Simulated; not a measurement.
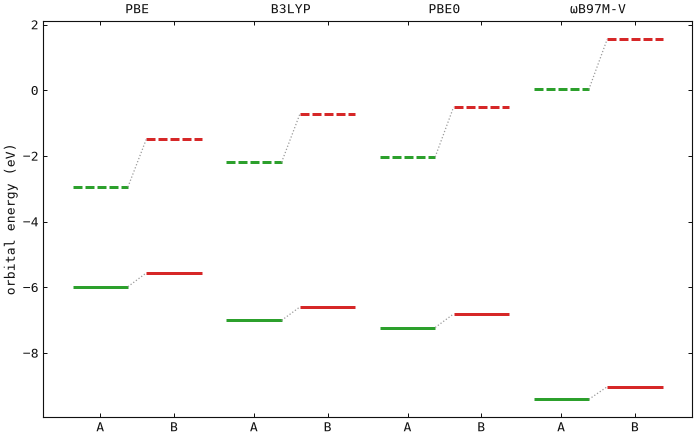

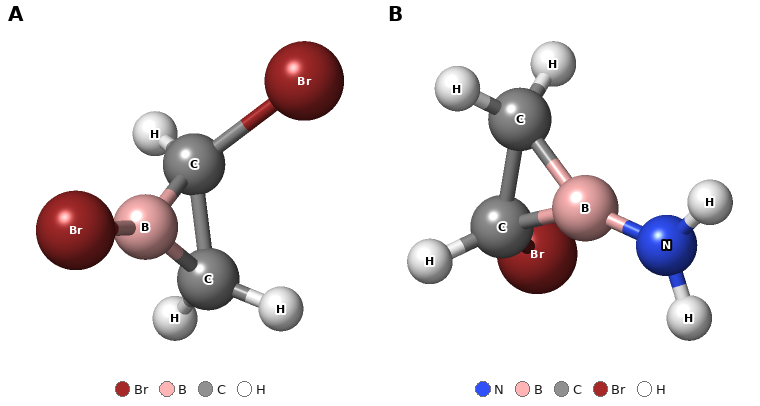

One change: A, C₂H₃BBr₂ (SMILES BrB1C[C@@H]1Br), becomes B, C₂H₅BBrN (SMILES NB1C[C@H]1Br). Br on B is replaced by NH₂. HOMO (solid) and LUMO (dashed) computed in def2-TZVPP at PBE0-D4/def2-TZVP geometries, both minima by their frequencies, gas phase. Empty levels above zero depend strongly on the basis.

Question: What does the change do to HOMO and LUMO?

Answer: PBE: the HOMO rises by 0.42 eV, the LUMO rises by 1.46 eV, and the separation goes from 3.04 to 4.08 eV. B3LYP: the HOMO rises by 0.41 eV, the LUMO rises by 1.48 eV, and the separation goes from 4.81 to 5.88 eV. PBE0: the HOMO rises by 0.41 eV, the LUMO rises by 1.52 eV, and the separation goes from 5.19 to 6.30 eV. ωB97M-V: the HOMO rises by 0.39 eV, the LUMO rises by 1.53 eV, and the separation goes from 9.44 to 10.58 eV.

Question: Do the functionals agree on the effect?

Answer: They agree on the direction for both levels; the HOMO shift lies between 0.39 and 0.42 eV and the LUMO shift between 1.46 and 1.53 eV, while the separations themselves differ by up to 6.5 eV between functionals.
